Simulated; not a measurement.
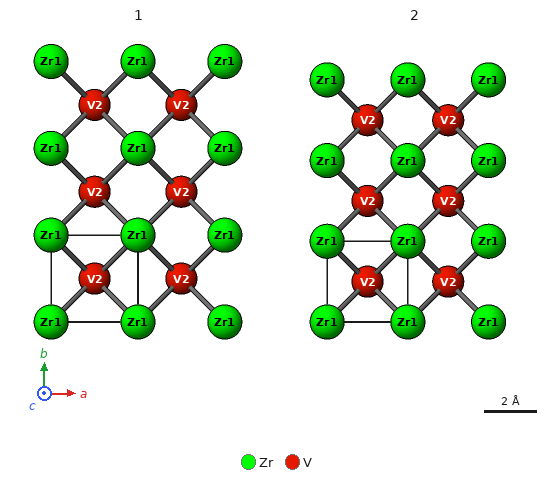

Two geometries of a crystal of ZrV (built on the caesium chloride_221 type) (coarse preliminary run), drawn at one scale. One is the start of a relaxation, the other its converged end. A ball-and-stick model of the cell of the calculation, repeated 2 × 3 × 1 with one cell outlined, seen along the c axis.

All numbers below come from an electronic-structure code, DFT PBE, scalar-relativistic, plane waves, PAW. Settings: plane-wave cutoff 420 eV; k-point mesh 6 × 6 × 6; occupations gaussian; smearing width 0.1 eV; collinear spin; cell and atoms relaxed; force threshold 0.04 eV/Å; at most 70 steps.

**Which geometry has the lower energy?**

Structure 1 is the relaxed one. Case: caesium chloride type (Pm-3m, No. 221). No atom moves by more than 0.005 Å relative to the cell. The volume changes by +24.5 %, with a = b = c 3.105 → 3.340 Å (+7.6 %). Near-neighbour distances that change, for instance: Zr1–Zr1 3.105 → 3.340 Å, Zr1–V2 2.689 → 2.893 Å. The space group stays Pm-3m (No. 221). Over 4 accepted moves (5 points after the start) the energy falls by 303 meV per atom. All forces vanish by symmetry, so only the cell relaxes. The pressure goes from 32.80 to 0.38 GPa. At 1 point the geometry stayed and the basis and grid were re-selected for the new cell (energy shift of 3.7 meV per atom at most each time). The run took 22 s on 1 thread of Arm Neoverse N1, with other jobs on the host, peak memory 0.31 GiB.
